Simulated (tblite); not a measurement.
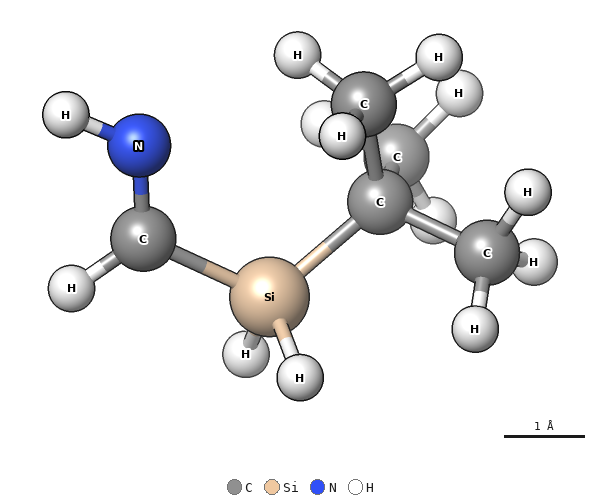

The structure as given in the input (ball-and-stick view, seen at a tilt). Bond lengths as drawn: C–C 1.50 to 1.54 Å, C–H 1.10 to 1.13 Å, C–N 1.28 Å, C–Si 1.84 Å, H–N 1.05 Å and H–Si 1.46 to 1.48 Å.

## C$_{5}$H$_{13}$NSi: geometry relaxation (part 1 of 2)

System: C$_{5}$H$_{13}$NSi.
Method: GFN2-xTB geometry optimisation, gas phase (tblite 0.8.0).

It belongs to a series of runs on one base structure; here: H on Si replaced by CH=NH.

**Input file**
```
{"job": {"kind": "relax", "xc": "GFN2-xTB", "basis": "xTB"}, "charge": 0, "multiplicity": 1}
C     -0.176000    -1.274200     0.659600
C     -0.600200     0.062600     0.022700
C     -1.308300    -0.317500    -1.239400
C     -1.678100     0.683800     0.919400
Si     0.833100     1.191600    -0.209300
C      2.462400     0.350300    -0.322500
N      2.608600    -0.877700     0.007700
H      0.424900    -1.861700    -0.058500
H     -1.076200    -1.843900     1.001500
H      0.455300    -1.018000     1.548100
H     -0.654100    -0.687100    -2.046200
H     -2.067900    -1.097100    -0.950300
H     -1.897500     0.571100    -1.558700
H     -2.547800     0.936500     0.275300
H     -1.287300     1.562600     1.467000
H     -1.989900    -0.138400     1.615300
H      0.895600     2.077500     0.976200
H      0.728000     2.059100    -1.384600
H      3.312500     0.960500    -0.673200
H      3.557600    -1.329200    -0.052900
```

The first line tells a small driver script what to run in tblite; the rest is the geometry in Å.

Launch command:
```bash
OMP_NUM_THREADS=1 python <driver script> task.json out
```

**Log**
```
step      E/eV     max force
  0    -596.07000    2.833
  1    -596.31060    1.787
  2    -596.38389    1.317
  3    -596.43196    0.608
  4    -596.48658    0.565
  5    -596.51573    0.558
  6    -596.54039    0.411
  7    -596.55788    0.302
  8    -596.56861    0.199
  9    -596.57509    0.214
 10    -596.58050    0.178
 11    -596.58622    0.167
 12    -596.59243    0.208
 13    -596.59853    0.202
 14    -596.60379    0.187
 15    -596.60788    0.132
 16    -596.61134    0.135
 17    -596.61498    0.154
 18    -596.61884    0.161
 19    -596.62256    0.154
 20    -596.62626    0.152
 21    -596.63052    0.177
 22    -596.63581    0.259
 23    -596.64181    0.232
 24    -596.64705    0.142
 25    -596.65095    0.174
 26    -596.65512    0.211
 27    -596.66145    0.288
 28    -596.67014    0.261
 29    -596.68030    0.243
 30    -596.69058    0.234
 31    -596.70122    0.362
 32    -596.70825    0.423
 33    -596.71554    0.273
 34    -596.72470    0.154
 35    -596.73018    0.182
 36    -596.73357    0.165
 37    -596.73741    0.196
 38    -596.74040    0.142
 39    -596.74236    0.112
 40    -596.74501    0.134
 41    -596.74880    0.147
 42    -596.75530    0.198
 43    -596.75789    0.118
 44    -596.76048    0.131
 45    -596.76325    0.138
 46    -596.76699    0.182
 47    -596.77024    0.140
 48    -596.77220    0.194
 49    -596.77361    0.108
 50    -596.77471    0.077
 51    -596.77606    0.066
 52    -596.77677    0.069
 53    -596.77797    0.076
 54    -596.77898    0.070
 55    -596.77999    0.077
 56    -596.78087    0.066
 57    -596.78177    0.073
 58    -596.78260    0.069
 59    -596.78327    0.050
 60    -596.78378    0.052
 61    -596.78435    0.064
 62    -596.78530    0.105
 63    -596.78687    0.125
 64    -596.78888    0.096
 65    -596.79054    0.066
 66    -596.79141    0.062
 67    -596.79201    0.069
 68    -596.79284    0.070
 69    -596.79392    0.075
 70    -596.79511    0.066
 71    -596.79624    0.087
 72    -596.79732    0.081
 73    -596.79850    0.093
 74    -596.79985    0.090
 75    -596.80103    0.083
 76    -596.80230    0.117
 77    -596.80392    0.122
 78    -596.80539    0.142
 79    -596.80641    0.056
 80    -596.80703    0.063
 81    -596.80755    0.054
 82    -596.80814    0.051
 83    -596.80886    0.050
 84    -596.80962    0.059
 85    -596.81055    0.077
 86    -596.81169    0.081
 87    -596.81301    0.098
 88    -596.81418    0.088
 89    -596.81522    0.116
 90    -596.81632    0.076
 91    -596.81747    0.131
 92    -596.81869    0.142
 93    -596.82022    0.121
 94    -596.82187    0.091
 95    -596.82334    0.077
 96    -596.82460    0.075
 97    -596.82622    0.099
 98    -596.82884    0.151
 99    -596.83031    0.343
100    -596.83426    0.516
101    -596.83874    0.214
102    -596.84105    0.098
103    -596.84194    0.065
104    -596.84223    0.049
105    -596.84245    0.037
106    -596.84260    0.030
107    -596.84272    0.026
108    -596.84285    0.024
109    -596.84298    0.030
110    -596.84315    0.037
111    -596.84330    0.026
112    -596.84343    0.024
113    -596.84354    0.021
114    -596.84365    0.025
115    -596.84380    0.021
116    -596.84395    0.022
117    -596.84405    0.017
118    -596.84410    0.015
119    -596.84413    0.012
120    -596.84416    0.014
121    -596.84419    0.011
122    -596.84422    0.012
123    -596.84424    0.010
124    -596.84426    0.010
125    -596.84428    0.009
```

**Trajectory as extended XYZ (Å, eV, eV/Å), 11 of the 126 frames kept, from step=0 to step=125**
```
20
Properties=species:S:1:pos:R:3:forces:R:3 step=0 energy=-596.07000
C    -0.1760   -1.2742    0.6596    0.5410   0.1630   0.7810
C    -0.6002    0.0626    0.0227   -0.8890  -1.4670   0.6430
C    -1.3083   -0.3175   -1.2394   -1.4300  -0.1020  -0.8010
C    -1.6781    0.6838    0.9194   -0.3360  -0.3920   0.4010
Si    0.8331    1.1916   -0.2093    0.0690   1.6050   0.1020
C     2.4624    0.3503   -0.3225    1.8050  -2.1740   0.2010
N     2.6086   -0.8777    0.0077    0.5170   0.8130  -0.3810
H     0.4249   -1.8617   -0.0585   -0.3920   0.2380   0.6190
H    -1.0762   -1.8439    1.0015    0.8500   0.2910  -0.3830
H     0.4553   -1.0180    1.5481   -0.4780  -0.6560  -0.6270
H    -0.6541   -0.6871   -2.0462   -0.4100   0.1710   0.3860
H    -2.0679   -1.0971   -0.9503    0.6880   0.4900  -0.6700
H    -1.8975    0.5711   -1.5587    0.5120  -0.6470  -0.4820
H    -2.5478    0.9365    0.2753    0.4950   0.2470   0.8820
H    -1.2873    1.5626    1.4670   -0.6530  -0.5940  -0.1740
H    -1.9899   -0.1384    1.6153   -0.0450   1.2050  -0.2620
H     0.8956    2.0775    0.9762    0.1390  -0.0160  -0.0840
H     0.7280    2.0591   -1.3846   -0.0640   0.0370  -0.1380
H     3.3125    0.9605   -0.6732   -0.0520  -0.0410   0.0400
H     3.5576   -1.3292   -0.0529   -0.8670   0.8320  -0.0530
20
Properties=species:S:1:pos:R:3:forces:R:3 step=12 energy=-596.59243
C    -0.1732   -1.2821    0.6894   -0.0040   0.1000   0.0440
C    -0.6711    0.0216    0.0527    0.1050   0.0880  -0.0520
C    -1.3456   -0.3326   -1.2799   -0.0860   0.0280   0.0250
C    -1.7207    0.6844    0.9747    0.0460  -0.1130  -0.0540
Si    0.8250    1.2077   -0.2068    0.1130   0.0400  -0.0540
C     2.5164    0.3291   -0.3382   -0.0140   0.1240  -0.0610
N     2.6472   -0.8757   -0.0139    0.1540  -0.1380  -0.0220
H     0.4439   -1.8425   -0.0064   -0.0570   0.0160  -0.0220
H    -1.0186   -1.8949    0.9924   -0.0520  -0.1070  -0.0200
H     0.4403   -1.0846    1.5637   -0.0540   0.0300   0.0810
H    -0.6392   -0.7068   -2.0200    0.0400   0.0040   0.1200
H    -2.0995   -1.1001   -1.1138   -0.0150  -0.0840   0.0040
H    -1.8567    0.5291   -1.7051    0.1030   0.0780  -0.0340
H    -2.5704    1.0317    0.3905    0.0450   0.1030   0.0390
H    -1.3215    1.5316    1.5316   -0.0360  -0.1050  -0.0430
H    -2.0954   -0.0382    1.6962   -0.0430  -0.0010   0.0180
H     0.9630    2.1029    0.9566    0.0120  -0.0260  -0.0110
H     0.7065    2.0553   -1.4068   -0.0510  -0.0880   0.0210
H     3.3738    0.9410   -0.6782   -0.1620   0.0140   0.0250
H     3.5907   -1.2662   -0.0819   -0.0440   0.0360  -0.0040
20
Properties=species:S:1:pos:R:3:forces:R:3 step=25 energy=-596.65095
C    -0.2191   -1.2805    0.7337    0.0360  -0.0560   0.0380
C    -0.6849    0.0244    0.0861   -0.0520  -0.0790   0.0260
C    -1.3053   -0.3292   -1.2699   -0.0440  -0.0070   0.0000
C    -1.7324    0.6882    0.9979   -0.0450   0.0030  -0.0070
Si    0.8112    1.1797   -0.2158   -0.0430  -0.0670   0.0370
C     2.4910    0.3099   -0.3813    0.0630   0.0150   0.0060
N     2.7292   -0.8920   -0.1021   -0.0720   0.0750   0.0040
H     0.4815   -1.7957    0.0842   -0.0120  -0.0430  -0.0110
H    -1.0724   -1.9323    0.9274    0.0430  -0.0050  -0.0270
H     0.2939   -1.0988    1.6731   -0.0360   0.0600   0.0930
H    -0.5570   -0.7803   -1.9207   -0.0450  -0.0300   0.0270
H    -2.1239   -1.0357   -1.1494   -0.0280  -0.0570   0.0400
H    -1.6979    0.5515   -1.7719   -0.0070   0.0750   0.0080
H    -2.5001    1.1932    0.4173    0.0550   0.0880  -0.0760
H    -1.2882    1.4211    1.6688    0.0200  -0.0490  -0.0090
H    -2.2345   -0.0517    1.6192   -0.0120  -0.0640  -0.0630
H     1.0159    2.0799    0.9292   -0.0120   0.0650  -0.0280
H     0.6004    1.9322   -1.4616    0.0620   0.0600   0.0480
H     3.2805    1.0080   -0.6933    0.1630   0.0380  -0.0480
H     3.7069   -1.1809   -0.1739   -0.0320  -0.0220  -0.0560
20
Properties=species:S:1:pos:R:3:forces:R:3 step=38 energy=-596.74040
C    -0.2567   -1.3164    0.8335    0.0250   0.0970  -0.0340
C    -0.6581   -0.0204    0.1214    0.0030   0.0330  -0.0180
C    -1.2892   -0.3645   -1.2334    0.0100   0.0070   0.0450
C    -1.7280    0.6773    0.9689    0.0310  -0.0030  -0.0390
Si    0.8295    1.1737   -0.1912   -0.1120  -0.0850   0.0210
C     2.5492    0.3914   -0.4351   -0.0600   0.0330  -0.0060
N     2.7764   -0.8271   -0.2359    0.0080  -0.0620  -0.0040
H     0.5745   -1.7960    0.3258    0.0210  -0.0080   0.0020
H    -1.1023   -2.0066    0.8575    0.0470   0.0320  -0.0050
H     0.0395   -1.1120    1.8608    0.0360   0.0050  -0.0290
H    -0.5986   -0.9422   -1.8448   -0.0410   0.0140  -0.0050
H    -2.2029   -0.9436   -1.0942    0.0680  -0.0460   0.0050
H    -1.5541    0.5485   -1.7662    0.0050  -0.0830  -0.0480
H    -2.2238    1.4563    0.3982    0.0280   0.1350  -0.0180
H    -1.3034    1.1226    1.8640    0.0160   0.0000   0.0470
H    -2.4879   -0.0388    1.2758   -0.0330  -0.0450   0.0040
H     0.9887    2.1529    0.8974   -0.0050  -0.0560  -0.0050
H     0.5741    1.9009   -1.4489    0.0290   0.0400   0.0570
H     3.3310    1.0984   -0.7657   -0.0350  -0.0400   0.0340
H     3.7368   -1.1435   -0.3909   -0.0400   0.0320  -0.0040
20
Properties=species:S:1:pos:R:3:forces:R:3 step=50 energy=-596.77471
C    -0.2258   -1.2824    0.8349    0.0050  -0.0170  -0.0020
C    -0.6646   -0.0144    0.1002   -0.0090   0.0290   0.0180
C    -1.2966   -0.4179   -1.2347    0.0240   0.0200  -0.0100
C    -1.7215    0.6988    0.9463   -0.0250   0.0480  -0.0060
Si    0.8050    1.1860   -0.1834    0.0640   0.0340  -0.0090
C     2.5055    0.3733   -0.4341    0.0110  -0.0100  -0.0230
N     2.7296   -0.8533   -0.2753   -0.0290   0.0680  -0.0220
H     0.6197   -1.7462    0.3359    0.0050  -0.0120  -0.0180
H    -1.0485   -1.9979    0.8663    0.0180   0.0190   0.0510
H     0.0702   -1.0534    1.8564    0.0030   0.0000   0.0030
H    -0.5969   -0.9966   -1.8339    0.0060   0.0020   0.0070
H    -2.1847   -1.0267   -1.0615    0.0340  -0.0140  -0.0090
H    -1.5971    0.4573   -1.8078   -0.0060   0.0080   0.0020
H    -2.0857    1.5923    0.4443   -0.0240   0.0100  -0.0370
H    -1.3122    1.0024    1.9076   -0.0080  -0.0310   0.0100
H    -2.5692    0.0402    1.1292   -0.0240  -0.0130   0.0050
H     0.9682    2.1031    0.9589    0.0090  -0.0590  -0.0080
H     0.6070    2.0141   -1.3877   -0.0490  -0.0420   0.0330
H     3.2977    1.0800   -0.7309    0.0050   0.0140   0.0140
H     3.6948   -1.1480   -0.4338   -0.0070  -0.0560   0.0020
```
